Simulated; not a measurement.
# How the atoms sit in CsPbCl₃

CsPbCl₃ in the tetragonal space group P4/mbm, a = 7.592 Å and c = 5.632 Å. Cell and atoms were relaxed with LDA.

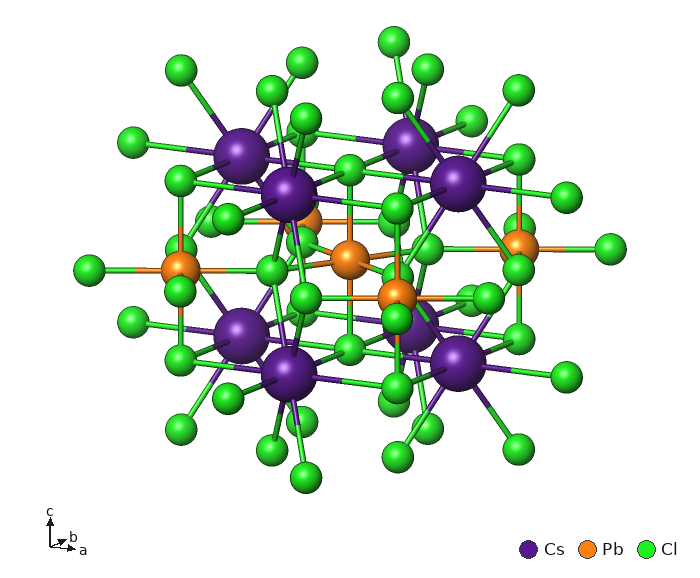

Atoms beyond the cell are drawn where they complete the neighbours of those inside.

Each Cs has eight Cl neighbours, four at 3.41 Å and four at 3.80 Å. Each Pb has six Cl neighbours, 2.79–2.82 Å away, at the corners of an octahedron. The PbCl₆ octahedra share corners with one another. The bonds link all atoms into one three-dimensional net.

With 2 formula units in a cell of 324.6 Å³ the density is 4.57 g/cm³. The structure was constructed for the calculation and doesn't come from an experiment.

The run (cell relaxation, LDA, CsPbCl3, 10 atoms, k-mesh 8×6×6, cutoff 420 eV) took 90 s on 4 threads of Intel Xeon Platinum 8259CL at 2.50GHz (Skylake/Cascade Lake), shared host.
